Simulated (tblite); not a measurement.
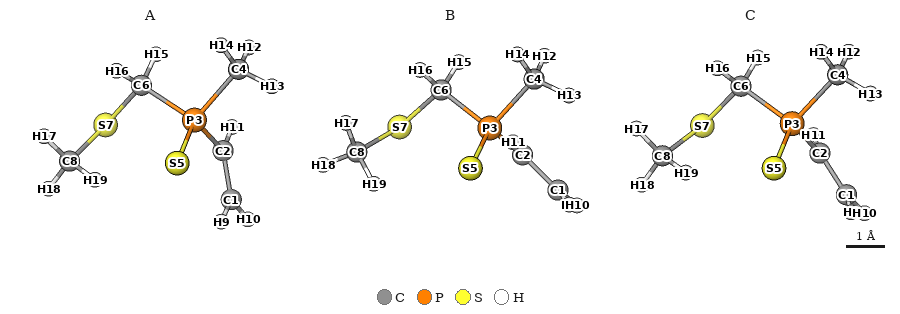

3 geometries from one relaxation of C5H11PS2, in shuffled order. A ball-and-stick model, seen at a tilt.

Theory: GFN2-xTB geometry optimisation, gas phase (tblite 0.8.0). 

**Order the frames from highest to lowest energy.**

B, C, A. They are steps 0, 69, 143, at +0.219 eV, +0.032 eV relative to the last. After 143 geometry steps the energy has fallen by 0.219 eV. H9 moves most after the best rigid fit: 1.37 Å. Largest moves by element: H 1.37 Å, C 0.76 Å, P 0.26 Å, S 0.23 Å. Some distances before and after: P3–C6 1.812 → 1.859 Å, C2–P3 1.785 → 1.816 Å, P3–C4 1.815 → 1.840 Å, C4–H13 1.109 → 1.090 Å. Among the angles between lasting bonds that change: C2–P3–S5 121.6° → 116.2°, C2–P3–C4 99.4° → 104.2°, C1–C2–H11 118.6° → 123.1°. Groups turn about C2–P3 by about 40°, S7–C8 by about 25°.

Cost: the GFN2-xTB geometry optimisation behind this (19 atoms in its input) took 1.3 s (wall time) on one thread of Arm Neoverse V1, with a peak memory of 0.18 GiB. The host was shared, so the time is rough.
